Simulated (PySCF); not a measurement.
# NMR shielding calculation, with input and output: C₃H₉NSi₂

System: C₃H₉NSi₂, SMILES C=NC1[SiH2]C[SiH2]1.
Method: GIAO PBE0/pcSseg-1 NMR shielding, non-relativistic, gas phase (PySCF 2.14.0).

Some settings of this run were made unusual or wrong on purpose. The geometry comes from this level: GFN2-xTB. Figures and captions count atoms from 1; the log counts them from 0 in places.

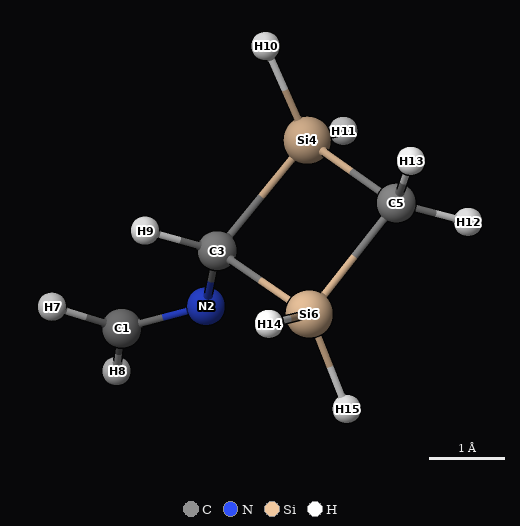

The structure as given in the input (ball-and-stick view, seen at a tilt; atoms are numbered from 1 in the order of the input). Bond lengths as drawn: C–H 1.08 to 1.10 Å, C–N 1.26 to 1.41 Å, C–Si 1.92 to 1.94 Å and H–Si 1.46 to 1.47 Å.

The input:
```
{"job": {"kind": "nmr", "xc": "PBE0", "basis": "pcSseg-1", "pop": true, "scf": {"aux": "cc-pvdz-ri", "max_cycle": 68}}, "charge": 0, "multiplicity": 1}
C      2.749152    -0.012136     0.077223
N      1.569591    -0.277186    -0.260798
C      0.469505     0.269978     0.430898
Si    -0.813066    -1.101207     0.917719
C     -2.063398    -0.267841    -0.275253
Si    -0.799866     1.079341    -0.792546
H      3.014215     0.646651     0.914472
H      3.562292    -0.451701    -0.481194
H      0.786899     0.922244     1.264397
H     -1.185174    -1.044582     2.335061
H     -0.392945    -2.449649     0.550290
H     -2.399569    -0.904777    -1.089021
H     -2.959906     0.116242     0.204732
H     -1.168600     2.443542    -0.399961
H     -0.373542     1.039073    -2.187725
```

The first line tells a small driver script what to run in PySCF; the rest is the geometry in Å.

Launch command:
```bash
OMP_NUM_THREADS=1 python <driver script> task.json out
```

What the program printed:
```
final grid: 116816 points
cycle   1  E = -752.9110913246  dE =  5.290e-01  |g| = 4.440e-01  |ddm| = 3.509e+00
cycle   2  E = -752.8656336018  dE =  4.546e-02  |g| = 6.083e-01  |ddm| = 1.031e+00
cycle   3  E = -752.9600881957  dE = -9.445e-02  |g| = 1.142e-01  |ddm| = 6.685e-01
cycle   4  E = -752.9625771664  dE = -2.489e-03  |g| = 4.352e-02  |ddm| = 1.017e-01
cycle   5  E = -752.9630105632  dE = -4.334e-04  |g| = 8.024e-03  |ddm| = 3.850e-02
cycle   6  E = -752.9630249231  dE = -1.436e-05  |g| = 2.747e-03  |ddm| = 1.122e-02
cycle   7  E = -752.9630269007  dE = -1.978e-06  |g| = 3.459e-04  |ddm| = 3.151e-03
cycle   8  E = -752.9630269299  dE = -2.918e-08  |g| = 1.024e-04  |ddm| = 4.060e-04
cycle   9  E = -752.9630269320  dE = -2.150e-09  |g| = 3.780e-05  |ddm| = 1.302e-04
cycle  10  E = -752.9630269324  dE = -3.472e-10  |g| = 1.025e-05  |ddm| = 4.429e-05
converged SCF energy = -752.9630269324

GIAO shielding tensors (ppm)
atom      isotropic    diamagn.    paramagn.     s11        s22        s33       span
  0 C       40.852     253.747    -212.895    -54.540     66.990    110.106    164.645
  1 N     -145.503     327.273    -472.775   -531.600   -178.797    273.888    805.488
  2 C      125.103     255.999    -130.897    100.270    117.605    157.433     57.164
  3 Si     376.401     880.327    -503.927    341.353    359.577    428.273     86.920
  4 C      195.873     257.891     -62.018    178.165    204.121    205.332     27.167
  5 Si     376.346     880.350    -504.004    341.383    359.677    427.978     86.595
  6 H       24.399      30.749      -6.351     21.452     24.937     26.808      5.356
  7 H       25.035      29.504      -4.469     23.124     24.193     27.787      4.664
  8 H       27.686      33.315      -5.629     26.831     27.147     29.079      2.248
  9 H       26.708      29.552      -2.844     23.765     24.862     31.498      7.733
 10 H       26.849      29.352      -2.503     24.052     24.889     31.606      7.554
 11 H       30.860      30.338       0.522     27.100     27.298     38.181     11.082
 12 H       31.076      29.917       1.160     27.402     27.452     38.375     10.973
 13 H       26.706      29.615      -2.909     23.761     24.864     31.494      7.732
 14 H       26.851      29.416      -2.565     24.048     24.898     31.608      7.561
```

What the run reported:

```json
{"quantity": "outcome", "value": "converged"}
{"quantity": "total energy", "value": "−752.963027 hartree"}
{"quantity": "HOMO", "value": "−6.99 eV"}
{"quantity": "LUMO", "value": "−0.15 eV"}
{"quantity": "dipole moment", "value": "1.06 D"}
{"quantity": "isotropic shielding, C", "value": "40.9 to 195.9 ppm"}
{"quantity": "isotropic shielding, N", "value": "−145.5 ppm"}
{"quantity": "isotropic shielding, Si", "value": "376.3 to 376.4 ppm"}
{"quantity": "isotropic shielding, H", "value": "24.4 to 31.1 ppm"}
{"quantity": "hardware", "value": "1 CPU thread, shared host"}
{"quantity": "wall time", "value": "15 s"}
{"quantity": "peak memory", "value": "0.87 GiB"}
```

Diagnosis:

Some settings of this run were drawn to be unusual or wrong. It converged; results that depend on the unusual settings are not reference values.

Hardware used: one thread of Arm Neoverse V1. The machine was shared with other jobs.
